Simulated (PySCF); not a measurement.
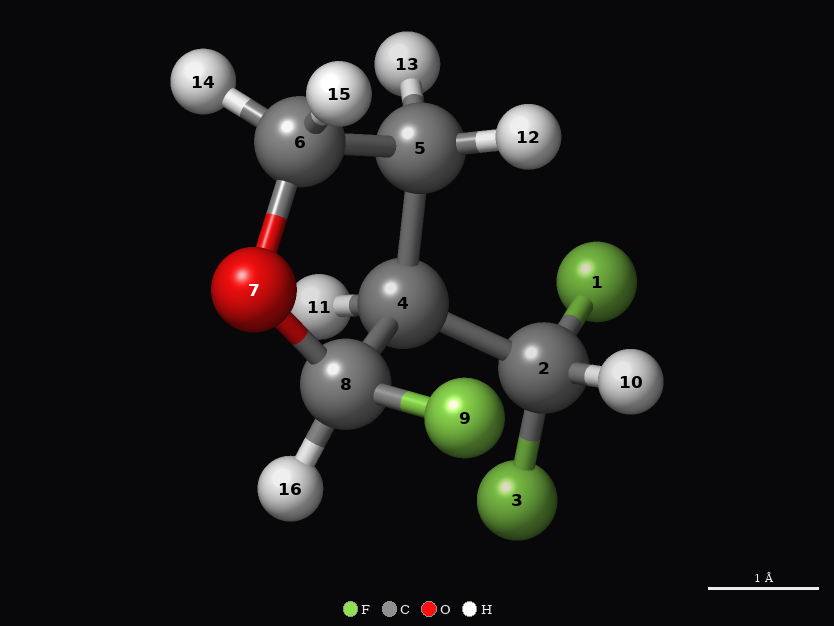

Numbered structure. Geometry: an end point of a reaction path computed with GFN2-xTB.

List the bonds and their lengths.

```tsv
bond	length (Å)	order
F1–C2	1.355	single
C2–F3	1.354	single
C2–C4	1.519	single
C2–H10	1.100	single
C4–C5	1.532	single
C4–C8	1.535	single
C4–H11	1.094	single
C5–C6	1.536	single
C5–H12	1.091	single
C5–H13	1.087	single
C6–O7	1.434	single
C6–H14	1.093	single
C6–H15	1.093	single
O7–C8	1.362	single
C8–F9	1.394	single
C8–H16	1.094	single
```

Run time: the PBE0/pcSseg-1 NMR shielding run behind this (16 atoms in its input) took 79 s of wall time on one thread (processor not recorded).
